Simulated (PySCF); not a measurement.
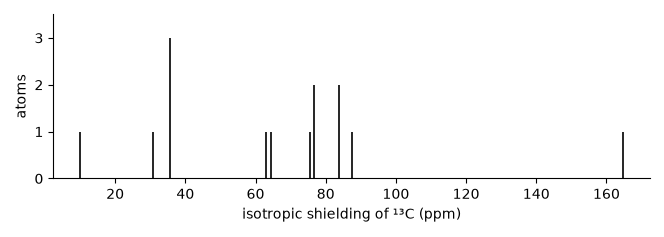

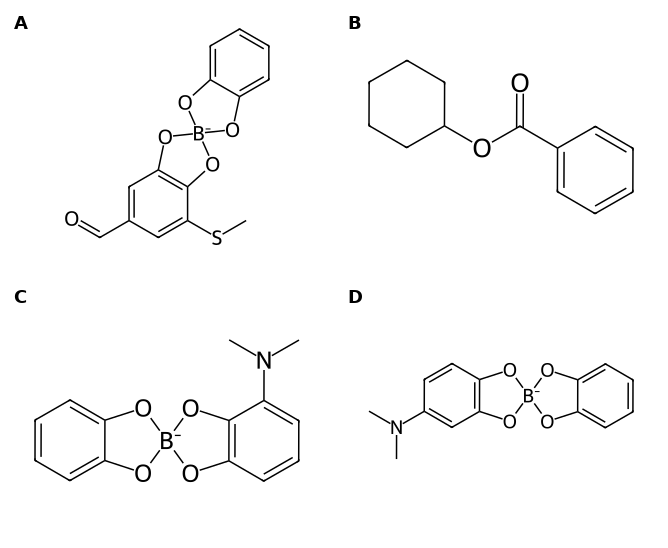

The sticks are computed shieldings of one of the molecules, for one fixed geometry (GFN2-xTB) with near-equal lines merged to their mean. Low shielding means a high chemical shift. Method: GIAO KT3/pcSseg-1 NMR shielding, non-relativistic, gas phase (PySCF 2.14.0).

Question: Match the spectrum to a structure.

Answer: A, `CSc1cc(C=O)cc2c1O[B-]1(Oc3ccccc3O1)O2`. Its 14 C atoms give lines at 10.1, 30.7, 35.6 (3 atoms), 62.9, 64.4, 75.4, 76.6 (2 atoms), 83.9 (2 atoms), 87.5, 164.6 ppm.

The geometry is semi-empirical. Around B such bond lengths and angles can be off by a tenth of an ångström or more and by several degrees, and values that hang on the shape move with them.

Run times: 4 timed runs behind this (KT3/pcSseg-1 NMR shielding; inputs of 31 to 33 atoms) needed 37 to 48 s of wall time each, on one thread of Arm Neoverse N1 or Arm Neoverse V1. The hosts were shared, so the times are rough.
